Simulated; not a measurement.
# Simulated STM of Cu(310)

Aim: Tersoff-Hamann images and vacuum spectra of Cu(310).

Main program and level: unnamed code; plane-wave DFT, PBEsol, built-in PAW, in the first sound run; inputs show where later runs differ.

## 1. Starting point

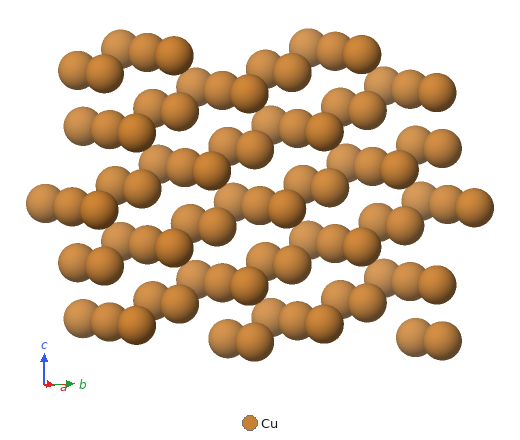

Start, viewed from the side, with the c axis up; copper orange. 2×2×1 cells are drawn. Some periodic images of atoms are drawn too.

The cell holds 16 atoms: 16 Cu. Cell: a = 3.610 Å, b = 5.708 Å, c = 25.562 Å, α = 90.0°, β = 90.0°, γ = 90.0°. Vacuum lies along c.

## 2. Relaxation

The structure is relaxed first, because levels and dipoles at a surface follow the positions of the outer atoms.

input.yaml reads:

```yaml
crystal:
  lattice:
    - [3.61, 0.0, 0.0]
    - [0.0, 5.70791118, 0.0]
    - [0.0, 0.0, 25.5618667649]
  atoms:
    - { symbol: Cu, position: [0.5, 0.9, 0.3325265748] }
    - { symbol: Cu, position: [0.0, 0.2, 0.3548563648] }
    - { symbol: Cu, position: [0.5, 0.5, 0.3771861548] }
    - { symbol: Cu, position: [0.0, 0.8, 0.3995159449] }
    - { symbol: Cu, position: [0.5, 0.1, 0.4218457349] }
    - { symbol: Cu, position: [0.0, 0.4, 0.4441755249] }
    - { symbol: Cu, position: [0.5, 0.7, 0.466505315] }
    - { symbol: Cu, position: [0.0, 0.0, 0.488835105] }
    - { symbol: Cu, position: [0.5, 0.3, 0.511164895] }
    - { symbol: Cu, position: [0.0, 0.6, 0.533494685] }
    - { symbol: Cu, position: [0.5, 0.9, 0.5558244751] }
    - { symbol: Cu, position: [0.0, 0.2, 0.5781542651] }
    - { symbol: Cu, position: [0.5, 0.5, 0.6004840551] }
    - { symbol: Cu, position: [0.0, 0.8, 0.6228138452] }
    - { symbol: Cu, position: [0.5, 0.1, 0.6451436352] }
    - { symbol: Cu, position: [0.0, 0.4, 0.6674734252] }
kpoints:
  mp_grid: { grid: [8, 5, 1] }
hamiltonian:
  xc: pbesol
scf:
  occupations: { method: fermi_dirac, width: 0.1 }
  convergence: { dr2_threshold: 1.0e-08 }
efield:
  axis: 3
  dipole_correction: true
  ramp_position: 0.97
  ramp_width: 0.06
relax:
  f_tol: 0.015
  max_steps: 90
  constraints: [{ sites: [0, 1, 2, 3, 4] }]
output:
  write_potential: true
  write_density: true
  volumetric_format: npy
```

Started as:

```bash
$ dft run input.yaml --threads 4 --pin off --max-ram 12288MiB --backend cpu --events-out ev --progress --plain --runs-dir out
```

Numbers of over 12 decimals in the logs are rounded to 6 here.

What it wrote:

```text
Engine: dft, x86_64-unknown-linux-gnu
Pseudopotentials: kind: paw
Pseudopotential: Cu, paw, valence charge 19, recommended cutoff 420 eV (normal), Cu.paw
Functional definition: PBEsol
  exchange = pbesol_x
  correlation = pbesol_c
Crystal: 16 atoms, lattice volume = 526.717 Å³
Basis set: ecut = 420 eV, 10259 PW (Γ), exchange–correlation on 50×80×360 points (8 copies of the dense FFT grid, shifted against one another)
Bands: 183, of which v1, the nominal top of the filled ones, is band 152 counted from 1 (151 counted from 0)
Symmetry: 2 space group operations
k-points: 15 of 40 (time reversal used)
Non-local potential: Cu, projectors of the file, l = 0: 3, l = 1: 2, l = 2: 3, l = 3: 1
PAW form: soft (Blöchl's): semilocal exchange-correlation on the pseudo side does not see the compensation charge
PAW frozen core: Cu, regenerated for the run's functional, and the local potential with it (the file was generated under x = pbe(κ = 0.804, μ = 0.219515), c = pbe(β = 0.066725))
PAW one-centre angular grid: Cu, 590 points (default); XC on 64 Gauss nodes
Initial density: superposition of atomic densities (neutral atoms: chi_scale 0, normalization atom), corrected by the library's trained network
Initial wavefunctions: pseudopotential atomic-orbital guess
Functional: x = pbesol(κ = 0.804, μ = 0.123457), c = pbesol(β = 0.046)
SCF iter   1: F=—  HF=-105415.064144 eV  |F-HF|=—  |Δ(HF+E_count)|=         —  Δρ=1.22e-2  dr2=4.50e-1  ethr=1.77e-3  p=0.000 e·Å  D=3.25e-13 V/Å  ΔV_dip=-0.00 eV  dr2_dipole=9.86e-8  V_vac-E_F(+/−)=4.33/4.33 eV  ⟨swp⟩=6.4  Hψ=10878  notcnv=0  defer=191
efield: sawtooth ramp at fractional position 0.9700 (set: `efield.ramp_position`, or a place that a band, a saddle search or an elastic batch's reference lends), width 0.0600; the density the first Hamiltonian is built on has a dipole p = 0.000 e·Å; the dipole correction subtracts the counter field D = 3.25e-13 V/Å, which shifts the + side's vacuum level by -0.00 eV against the − side's; the planar-averaged density in the ramp window peaks in size at 8.9e-6 e/Å³
preconditioner: auto → LDOS  [metal: Δε(μ)=0.121 eV  Ē_g=8.037 eV  σ=0.100 eV  W_gap=0.27  n_scr=150 (ndim 8)  ℏωp=21.5 eV  f_vac=0.593  D(μ)=5.33/eV (n_scr^D=24)  β→1.0]
SCF iter   2: F=—  HF=-105415.932419 eV  |F-HF|=—  |Δ(HF+E_count)|=   8.68e-1  Δρ=3.56e-2  dr2=3.59e0  ethr=1.48e-4  p=-0.000 e·Å  D=-2.88e-6 V/Å  ΔV_dip=0.00 eV  dr2_dipole=1.40e-7  V_vac-E_F(+/−)=4.48/4.48 eV  ⟨swp⟩=3.0  Hψ=6664  notcnv=0  defer=265
SCF iter   3: F=—  HF=-105414.986736 eV  |F-HF|=—  |Δ(HF+E_count)|=   9.46e-1  Δρ=2.57e-3  dr2=2.02e-2  ethr=1.48e-4  p=-0.000 e·Å  D=-5.20e-6 V/Å  ΔV_dip=0.00 eV  dr2_dipole=7.38e-8  V_vac-E_F(+/−)=4.38/4.38 eV  ⟨swp⟩=2.9  Hψ=5843  notcnv=0  defer=266
SCF iter   4: F=—  HF=-105414.982217 eV  |F-HF|=—  |Δ(HF+E_count)|=   4.52e-3  Δρ=1.52e-3  dr2=7.27e-3  ethr=6.63e-6  p=-0.000 e·Å  D=-1.81e-6 V/Å  ΔV_dip=0.00 eV  dr2_dipole=3.39e-9  V_vac-E_F(+/−)=4.39/4.39 eV  ⟨swp⟩=3.0  Hψ=5201  notcnv=0  defer=266
SCF iter   5: F=—  HF=-105414.980850 eV  |F-HF|=—  |Δ(HF+E_count)|=   1.37e-3  Δρ=1.61e-4  dr2=9.25e-5  ethr=2.39e-6  p=-0.000 e·Å  D=-1.88e-6 V/Å  ΔV_dip=0.00 eV  dr2_dipole=8.72e-9  V_vac-E_F(+/−)=4.39/4.39 eV  ⟨swp⟩=2.1  Hψ=3792  notcnv=0  defer=266
SCF iter   6: F=—  HF=-105414.980869 eV  |F-HF|=—  |Δ(HF+E_count)|=   1.86e-5  Δρ=5.58e-5  dr2=1.35e-5  ethr=3.04e-8  p=-0.000 e·Å  D=-7.66e-7 V/Å  ΔV_dip=0.00 eV  dr2_dipole=3.17e-10  V_vac-E_F(+/−)=4.40/4.40 eV  ⟨swp⟩=3.0  Hψ=4842  notcnv=0  defer=266
SCF iter   7: F=—  HF=-105414.980433 eV  |F-HF|=—  |Δ(HF+E_count)|=   4.36e-4  Δρ=3.69e-5  dr2=4.85e-6  ethr=4.45e-9  p=-0.000 e·Å  D=-1.80e-7 V/Å  ΔV_dip=0.00 eV  dr2_dipole=3.17e-10  V_vac-E_F(+/−)=4.40/4.40 eV  ⟨swp⟩=2.0  Hψ=3935  notcnv=0  defer=266
SCF iter   8: F=—  HF=-105414.980434 eV  |F-HF|=—  |Δ(HF+E_count)|=   9.87e-7  Δρ=8.68e-6  dr2=4.70e-7  ethr=1.60e-9  p=-0.000 e·Å  D=-1.65e-7 V/Å  ΔV_dip=0.00 eV  dr2_dipole=1.14e-12  V_vac-E_F(+/−)=4.40/4.40 eV  ⟨swp⟩=2.0  Hψ=3759  notcnv=0  defer=266
SCF iter   9: F=—  HF=-105414.980435 eV  |F-HF|=—  |Δ(HF+E_count)|=   5.10e-7  Δρ=1.17e-5  dr2=4.61e-7  ethr=1.54e-10  p=0.000 e·Å  D=7.79e-8 V/Å  ΔV_dip=-0.00 eV  dr2_dipole=3.33e-11  V_vac-E_F(+/−)=4.40/4.40 eV  ⟨swp⟩=2.7  Hψ=4786  notcnv=0  defer=266
SCF iter  10: F=—  HF=-105414.980435 eV  |F-HF|=—  |Δ(HF+E_count)|=   1.78e-7  Δρ=3.34e-6  dr2=5.21e-8  ethr=1.52e-10  p=-0.000 e·Å  D=-3.87e-8 V/Å  ΔV_dip=0.00 eV  dr2_dipole=1.74e-13  V_vac-E_F(+/−)=4.40/4.40 eV  ⟨swp⟩=2.0  Hψ=3751  notcnv=0  defer=266
SCF iter  11: F=—  HF=-105414.980435 eV  |F-HF|=—  |Δ(HF+E_count)|=   4.48e-8  Δρ=1.70e-6  dr2=1.27e-8  ethr=3.29e-12  p=0.000 e·Å  D=2.69e-8 V/Å  ΔV_dip=-0.00 eV  dr2_dipole=1.55e-12  V_vac-E_F(+/−)=4.40/4.40 eV  ⟨swp⟩=9.2  Hψ=18289  notcnv=0
SCF iter  12: F=-105414.980435 eV  HF=-105414.980435 eV  |F-HF|=1.80e-8  |Δ(HF+E_count)|=   1.11e-8  Δρ=5.27e-7  dr2=1.88e-9  ethr=3.29e-12  p=-0.000 e·Å  D=-8.58e-9 V/Å  ΔV_dip=0.00 eV  dr2_dipole=2.62e-13  V_vac-E_F(+/−)=4.40/4.40 eV  ⟨swp⟩=8.1  Hψ=16118  notcnv=0
SCF 1 converged in 12 iterations: F = -105414.980435 eV  dr2 = 1.88e-9
  greatest PAW one-centre occupation: 1.000 electrons in one spin orbital (limit 2), on the Cu atom at site 0 (counted from 0), in its partial waves of l = 0
relax step   1: F+E_penalty+E_count = -105414.98043498 eV  Δ(F+E_penalty+E_count) = +0.000e0 eV  max|allowed force component| = 9.135e-1 eV/Å  Δτ_max = 0.0000 Å  (12 SCF iters, accepted)
Initial density: handed on by an earlier stage of this run
Initial wavefunctions: those handed on with the density
iter 1 solved again at ethr=1.32e-4 eV; its pass at ethr=3.10e-3 eV (dr2=4.02e-1 eV) is discarded
SCF iter   1: F=—  HF=-105415.204903 eV  |F-HF|=—  |Δ(HF+E_count)|=         —  Δρ=9.83e-3  dr2=3.58e-1  ethr=1.32e-4  p=0.000 e·Å  D=6.17e-9 V/Å  ΔV_dip=-0.00 eV  dr2_dipole=2.12e-2  V_vac-E_F(+/−)=4.38/4.38 eV  ⟨swp⟩=2.0  Hψ=10369  notcnv=0  defer=255
efield: sawtooth ramp at fractional position 0.9700 (set: `efield.ramp_position`, or a place that a band, a saddle search or an elastic batch's reference lends), width 0.0600; the density the first Hamiltonian is built on has a dipole p = 0.000 e·Å; the dipole correction subtracts the counter field D = 6.17e-9 V/Å, which shifts the + side's vacuum level by -0.00 eV against the − side's; the planar-averaged density in the ramp window peaks in size at 4.4e-6 e/Å³
[...]
preconditioner: auto → LDOS  [metal: Δε(μ)=0.092 eV  Ē_g=8.277 eV  σ=0.100 eV  W_gap=0.22  n_scr=150 (ndim 8)  ℏωp=21.5 eV  f_vac=0.604  D(μ)=4.74/eV (n_scr^D=20)  β→1.0]
SCF iter   2: F=—  HF=-105415.190869 eV  |F-HF|=—  |Δ(HF+E_count)|=   9.67e-3  Δρ=2.04e-3  dr2=1.52e-2  ethr=8.98e-6  p=-0.010 e·Å  D=-3.38e-3 V/Å  ΔV_dip=0.09 eV  dr2_dipole=2.85e-4  V_vac-E_F(+/−)=4.46/4.38 eV  ⟨swp⟩=2.1  Hψ=5347  notcnv=0  defer=257
SCF iter   3: F=—  HF=-105415.191671 eV  |F-HF|=—  |Δ(HF+E_count)|=   8.03e-4  Δρ=2.58e-3  dr2=2.07e-2  ethr=4.99e-6  p=-0.005 e·Å  D=-1.84e-3 V/Å  ΔV_dip=0.05 eV  dr2_dipole=1.14e-4  V_vac-E_F(+/−)=4.42/4.37 eV  ⟨swp⟩=2.4  Hψ=4728  notcnv=0  defer=257
SCF iter   4: F=—  HF=-105415.188135 eV  |F-HF|=—  |Δ(HF+E_count)|=   3.54e-3  Δρ=9.79e-4  dr2=2.97e-3  ethr=4.99e-6  p=-0.006 e·Å  D=-2.14e-3 V/Å  ΔV_dip=0.05 eV  dr2_dipole=5.42e-7  V_vac-E_F(+/−)=4.43/4.37 eV  ⟨swp⟩=2.0  Hψ=3960  notcnv=0  defer=257
SCF iter   5: F=—  HF=-105415.187505 eV  |F-HF|=—  |Δ(HF+E_count)|=   6.30e-4  Δρ=3.28e-4  dr2=3.19e-4  ethr=9.75e-7  p=-0.007 e·Å  D=-2.42e-3 V/Å  ΔV_dip=0.06 eV  dr2_dipole=1.51e-8  V_vac-E_F(+/−)=4.44/4.37 eV  ⟨swp⟩=2.0  Hψ=4588  notcnv=0  defer=257
SCF iter   6: F=—  HF=-105415.187421 eV  |F-HF|=—  |Δ(HF+E_count)|=   8.42e-5  Δρ=7.30e-5  dr2=1.63e-5  ethr=1.05e-7  p=-0.007 e·Å  D=-2.48e-3 V/Å  ΔV_dip=0.06 eV  dr2_dipole=4.50e-7  V_vac-E_F(+/−)=4.44/4.37 eV  ⟨swp⟩=2.0  Hψ=3739  notcnv=0  defer=257
SCF iter   7: F=—  HF=-105415.186970 eV  |F-HF|=—  |Δ(HF+E_count)|=   4.50e-4  Δρ=4.56e-5  dr2=7.14e-6  ethr=5.36e-9  p=-0.007 e·Å  D=-2.52e-3 V/Å  ΔV_dip=0.06 eV  dr2_dipole=2.92e-7  V_vac-E_F(+/−)=4.44/4.37 eV  ⟨swp⟩=3.0  Hψ=5534  notcnv=0  defer=257
SCF iter   8: F=—  HF=-105415.186971 eV  |F-HF|=—  |Δ(HF+E_count)|=   4.17e-7  Δρ=3.42e-5  dr2=3.82e-6  ethr=2.35e-9  p=-0.007 e·Å  D=-2.52e-3 V/Å  ΔV_dip=0.06 eV  dr2_dipole=6.64e-8  V_vac-E_F(+/−)=4.44/4.37 eV  ⟨swp⟩=2.0  Hψ=3611  notcnv=0  defer=257
SCF iter   9: F=—  HF=-105415.186970 eV  |F-HF|=—  |Δ(HF+E_count)|=   6.57e-7  Δρ=1.05e-5  dr2=3.65e-7  ethr=1.26e-9  p=-0.007 e·Å  D=-2.52e-3 V/Å  ΔV_dip=0.06 eV  dr2_dipole=7.04e-9  V_vac-E_F(+/−)=4.44/4.37 eV  ⟨swp⟩=2.0  Hψ=3939  notcnv=0  defer=257
SCF iter  10: F=—  HF=-105415.186970 eV  |F-HF|=—  |Δ(HF+E_count)|=   3.69e-8  Δρ=2.71e-6  dr2=2.36e-8  ethr=1.20e-10  p=-0.007 e·Å  D=-2.53e-3 V/Å  ΔV_dip=0.06 eV  dr2_dipole=6.39e-11  V_vac-E_F(+/−)=4.44/4.37 eV  ⟨swp⟩=2.1  Hψ=4631  notcnv=0  defer=257
SCF iter  11: F=-105415.186970 eV  HF=-105415.186970 eV  |F-HF|=3.17e-8  |Δ(HF+E_count)|=   4.18e-8  Δρ=1.48e-6  dr2=8.01e-9  ethr=3.29e-12  p=-0.007 e·Å  D=-2.53e-3 V/Å  ΔV_dip=0.06 eV  dr2_dipole=2.93e-11  V_vac-E_F(+/−)=4.44/4.37 eV  ⟨swp⟩=9.1  Hψ=18336  notcnv=0
SCF 4 converged in 11 iterations: F = -105415.186970 eV  dr2 = 8.01e-9
relax step   4: F+E_penalty+E_count = -105415.18697019 eV  Δ(F+E_penalty+E_count) = -3.316e-3 eV  max|allowed force component| = 7.976e-3 eV/Å  Δτ_max = 0.0366 Å  (11 SCF iters, accepted)
NSCF: frozen V_eff on 15 k-points
the band table was solved once a step of the walk had ended and its energy, with any forces and stress, was formed, with the checks that follow a solve (13369 applications of the Hamiltonian). They found nothing against the state; the energy, forces and stress were not computed again (output.eigenvalues in the input reference)
WARN: The output density's exchange-correlation potential varies sharply where the density is thin. Do not read a vacuum level from v_tot or v_xc, or from such a field of the output density. On a cell that repeats whose density bears no net charge and no dipole along the vacuum's axis use v_es (v_loc + v_h of the components); under efield.dipole_correction with no amplitude use v_es + v_field, which holds any externa [...]
SCF converged after 11 iterations
Free energy (F): -105415.186970 eV
Harris-Foulkes:  -105415.186970 eV  (|F-HF|=3.17e-8)
Internal energy: -105415.028797 eV  (E = F + TS)
E sigma→0 (E₀):  -105415.107884 eV
Entropy (-TS):   -0.158173 eV (-9.886 meV/atom)
Fermi energy:    3.144486 eV
Dipole field:    D = -0.002531 V/Å  (p = -0.007366 e·Å, saw-weighted, corrected)
Work function:   Φ+ = 4.4388 eV   Φ− = 4.3741 eV
Levels:          The Fermi level and band energies are counted from a zero that moves with the ramp; work functions are not
--- Per-component energies (eV) ---
  E_band       = -9824.523145
  E_kinetic    = 4801.979153
  E_local      = -805300.720025  (includes V_loc(G=0)·N_el)
  E_nonlocal   = 6288.033775
  E_hartree    = 396725.225980
  E_xc         = -1415.878833
  E_vxc        = -1834.745022  (∫ρ·V_xc dr)
  E_paw        = -26042.200334  (= ΣΔE_a)
  E_vpaw       = -7229.445262  (= ΣTr[D̂ρ^β])
  E_aug_tail   = 0.004116  (compensation charges beyond the density's cutoff)
  E_efield     = 0.000009  (sawtooth field / dipole correction)
  E_vefield    = -0.076904  (∫n·V_field dr)
  E_ewald      = 319525.228127
  E_core_change = 3.299235  (= ΣΔE_core)
  E_smearing   = -0.158173  (= −TS)
  E_closure    = 0.000000  (closes the sum)
  Σ components = -105415.186970   (vs F -105415.186970, Δ=0.00e0)
--- Forces (eV/Å), atoms counted from 1 ---
  atom   1  Cu     0.00000000     0.16263460     0.90423324
  atom   2  Cu     0.00000000    -0.20247993     0.34142813
  atom   3  Cu    -0.00000000    -0.00644731    -0.07390895
  atom   4  Cu    -0.00000000    -0.02447846    -0.58677432
  atom   5  Cu    -0.00000000     0.05044941    -0.58962200
  atom   6  Cu    -0.00000000    -0.00005297    -0.00315252
  atom   7  Cu    -0.00000000    -0.00354142    -0.00071228
  atom   8  Cu    -0.00000000    -0.00103945     0.00001387
  atom   9  Cu     0.00000000     0.00436957     0.00256113
  atom  10  Cu     0.00000000     0.00224995    -0.00028234
  atom  11  Cu     0.00000000     0.00156548     0.00797571
  atom  12  Cu     0.00000000     0.00183986     0.00642859
  atom  13  Cu     0.00000000     0.00459646     0.00475297
  atom  14  Cu     0.00000000     0.00217280     0.00046507
  atom  15  Cu    -0.00000000     0.00747804    -0.00712929
  atom  16  Cu    -0.00000000     0.00069579    -0.00627765
  max |Σ_I F_I| component: 1.24e-5 eV/Å
--- Band table (eV; the first three rows and the last of 15) ---
  k-point 0: bands = [... 148 lower, 1.9223, 1.9796, 2.5317, 2.5610, 3.2284, 3.8365, 3.8898, 5.1612, ... 27 higher]
  k-point 1: bands = [... 148 lower, 1.8970, 1.9505, 2.6286, 2.9146, 3.2582, 3.9944, 4.3075, 5.1429, ... 27 higher]
  k-point 2: bands = [... 148 lower, 1.8824, 1.9052, 2.2189, 3.0156, 3.8420, 4.5727, 4.7604, 5.3752, ... 27 higher]
  k-point 14: bands = [... 148 lower, 2.0959, 2.0963, 2.4299, 2.4405, 2.6338, 2.6458, 3.3348, 3.3530, ... 27 higher]
--- Relaxed structure (4 steps of the walk, 4 accepted, 0 SCFs on fresh bases) ---
  F+E_penalty+E_count = -105415.18697019 eV   max|allowed force component| = 7.976e-3 eV/Å
  atoms:
    - { symbol: Cu, position: [0.5, 0.900000, 0.332527] }
    - { symbol: Cu, position: [0.0, 0.200000, 0.354856] }
    - { symbol: Cu, position: [0.5, 0.5, 0.377186] }
    - { symbol: Cu, position: [0.0, 0.800000, 0.399516] }
    - { symbol: Cu, position: [0.5, 0.100000, 0.421846] }
    - { symbol: Cu, position: [-2.1575318990457318e-18, 0.401762, 0.441431] }
    - { symbol: Cu, position: [0.5, 0.700932, 0.464278] }
    - { symbol: Cu, position: [-2.1631461627118096e-18, 0.0018868, 0.486083] }
    - { symbol: Cu, position: [0.5, 0.303078, 0.507577] }
    - { symbol: Cu, position: [-3.36054068359056e-18, 0.600869, 0.529220] }
    - { symbol: Cu, position: [0.5, 0.900089, 0.550867] }
    - { symbol: Cu, position: [-5.002328633152019e-18, 0.200773, 0.571791] }
    - { symbol: Cu, position: [0.5, 0.513253, 0.595721] }
    - { symbol: Cu, position: [-5.126095754328073e-18, 0.808660, 0.616293] }
    - { symbol: Cu, position: [0.5, 0.108838, 0.634594] }
    - { symbol: Cu, position: [-1.0884242762090185e-17, 0.400371, 0.653628] }
```

Elapsed: 2.7 min, on 4 threads of Intel Xeon Platinum 8488C (Sapphire Rapids), shared host; peak memory 2.5 GiB; 11 min of CPU time.

Relaxation path:

```tsv
step	energy less that of the first step (eV)	largest force component (eV/Å)
1	0.0000	0.9135
2	-0.1297	0.5696
3	-0.2032	0.1217
4	-0.2065	0.0080
```

Forces are held to the 2 operations that the run works with; a distortion that breaks them can't arise in this run.

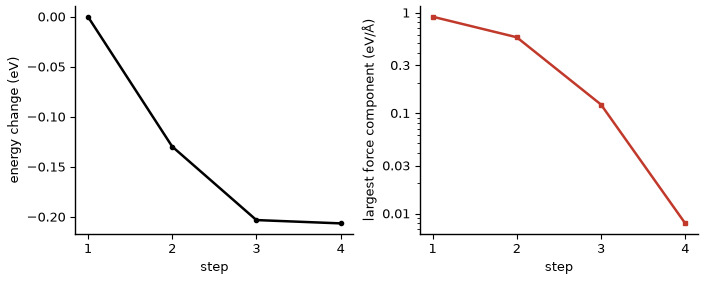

Energy and largest force along the relaxation.

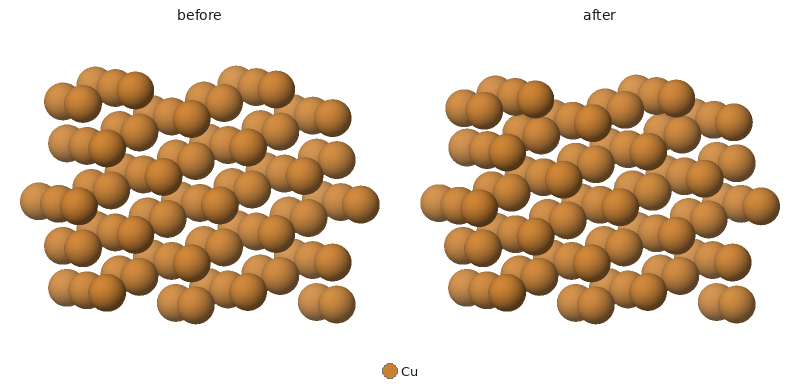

Before and after, at one scale.

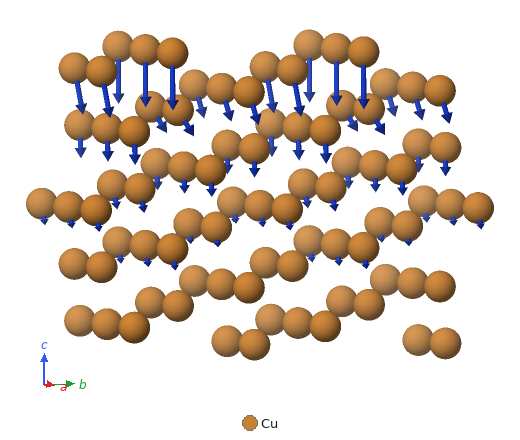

Displacements in the relaxation, exaggerated; the longest in the cell stands for 0.35 Å. 2×2×1 cells are drawn. Some periodic images of atoms are drawn too.

The atoms that moved most (Å):

```tsv
atom	dx	dy	dz	length
Cu16	0.000	0.002	-0.354	0.354
Cu15	0.000	0.050	-0.270	0.274
Cu14	0.000	0.049	-0.167	0.174
Cu12	0.000	0.004	-0.163	0.163
Cu13	0.000	0.076	-0.122	0.143
Cu11	0.000	0.001	-0.127	0.127
Cu10	0.000	0.005	-0.109	0.109
Cu9	0.000	0.018	-0.092	0.093
```

Numbers from this step:

| Quantity | Value |
| --- | --- |
| energy at zero smearing | -105415.1079 eV |
| work function, upper face | 4.439 eV |
| work function, lower face | 4.374 eV |
| dipole along the normal | -0.007366 e·Å |
| step between the vacuum levels | 0.06469 eV |

The relaxation took 4 steps and lowered the energy by 0.21 eV; the largest force on the free atoms ends at 0.0080 eV/Å.

The work function of the upper face is 4.44 eV.

[end of part 1 of 3]

[Logs are printed without paths, hosts, clocks, repeated set-up lines and the standing remarks that a program may print on its own settings, such as how far it seeks lower states.]

[Hosts, paths, dates, database ids (printed as entryN), source tags and the programs' standing remarks are cut or masked in the printed files.]
